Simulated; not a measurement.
Run report: COW (charge +1), single-point calculation

- system: COW, charge +1, multiplicity 2
- method: UKS wB97M-V/def2-TZVPP

The geometry comes from this level: PBE0-D4/def2-TZVPP.

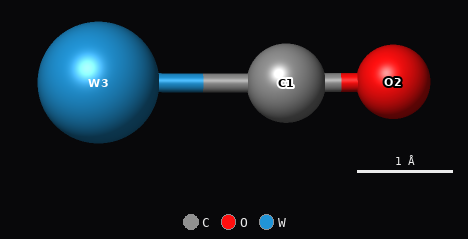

*The input geometry (ball-and-stick view, seen on its broad side; atoms are numbered from 1 in the order of the input). Sticks mark near contacts.*

Bond lengths as drawn: C–O 1.13 Å and C–W 1.98 Å.

**Input file**
```yaml
crystal:
  periodic: [false, false, false]
  atoms:
    - { symbol: C, position_ang: [-0.00732239, 2.377e-05, -0.28309573] }
    - { symbol: O, position_ang: [0.00470079, -1.515e-05, -1.41178405] }
    - { symbol: W, position_ang: [0.0026216, -8.62e-06, 1.69486978] }
magnetization:
  spin_polarized: true
  initial_magnetization: 1
total_charge: 1
basis:
  gaussian: { orbitals: def2-TZVPP }
hamiltonian:
  xc: { name: wB97M-V }
```

Run on 4 threads of Arm Neoverse V2, 24 GiB of memory available, shared host.

Launched with:
```bash
dft run input.yaml --threads 4 --pin off --max-ram 10240MiB --backend cpu --events-out ev --progress --plain --runs-dir out
```

**The program's output**
```
Engine: dft, aarch64-unknown-linux-gnu
Functional definition: wB97M-V
  parameter omega = 0.3/bohr
  parameter cx = 0.15
  parameter cx01 = 1.007
  parameter cx10 = 0.259
  parameter css00 = 0.443
  parameter css04 = -1.437
  parameter css10 = -4.535
  parameter css20 = -3.390
  parameter css43 = 4.278
  parameter cos00 = 1.000
  parameter cos10 = 1.358
  parameter cos20 = 2.924
  parameter cos21 = -8.812
  parameter cos60 = -1.390
  parameter cos61 = 9.142
  parameter b = 6.0
  parameter c = 0.01
  gx(w, u) = 1 - cx + cx01*u + cx10*w
  gss(w, u) = css00 + css04*u^4 + css10*w + css20*w^2 + css43*w^4*u^3
  gos(w, u) = cos00 + cos10*w + (cos20 + cos21*u)*w^2 + (cos60 + cos61*u)*w^6
  exchange = spin_sum(e_x_unif_sr(omega)*gx(b97_w, b97_u_x)) + cx*exact_x_sr(omega) + exact_x_lr(omega)
  correlation = spin_sum(e_c_pw_mod_same_spin*gss(b97_w, b97_u_same))
      + integral(e_c_pw_mod_opposite_spin*gos(b97_w_opposite, b97_u_opposite)) + vv10(b, c)
671 factors; their error is unknown
141 factors; integrals over basis functions are off by at most 3.1e-5 eV
mean field evaluation 1: about -4843.4947 eV, gradient 1.0e2 eV
mean field evaluation 2: about -4221.1686 eV, gradient 2.9e2 eV
mean field evaluation 4: about -4891.2732 eV, gradient 3.1e1 eV
mean field evaluation 8: about -4894.6715 eV, gradient 1.6e-1 eV
mean field evaluation 16: about -4894.6813 eV, gradient 9.8e-3 eV
mean field evaluation 32: about -4895.6642 eV, gradient 2.6e-4 eV
mean field evaluation 64: about -4895.6642 eV, gradient 3.4e-4 eV
mean field evaluation 96: about -4895.5556 eV, gradient 2.4e0 eV
mean field evaluation 128: about -4895.7526 eV, gradient 2.8e-3 eV
mean field evaluation 160: about -4895.7529 eV, gradient 1.8e-3 eV
mean field evaluation 192: about -4895.7533 eV, gradient 2.6e-2 eV
mean field -4895.75349251 eV, -179.9156223887 hartree, gradient 3.1e-6 eV, S^2 2.333362; 6 other end points of the search recorded, 0 dependent functions left out
reference -4895.75353308 eV, -179.9156238799 hartree; 14, 13 occupied and 104, 105 virtual orbitals, 671 factors
Total energy: -4895.75353308 eV, -179.9156238799 hartree
```

**Summary**

```tsv
quantity	value
outcome	converged
total energy	−4895.7535 eV
⟨S²⟩	2.333
SCF solution under orbital rotations	stable
wall time	5.5 min (CPU time 22 min)
peak memory	0.51 GiB
```

**Notes**

⟨S²⟩ is 2.33 against 0.75 for a pure state: the solution is spin-contaminated.
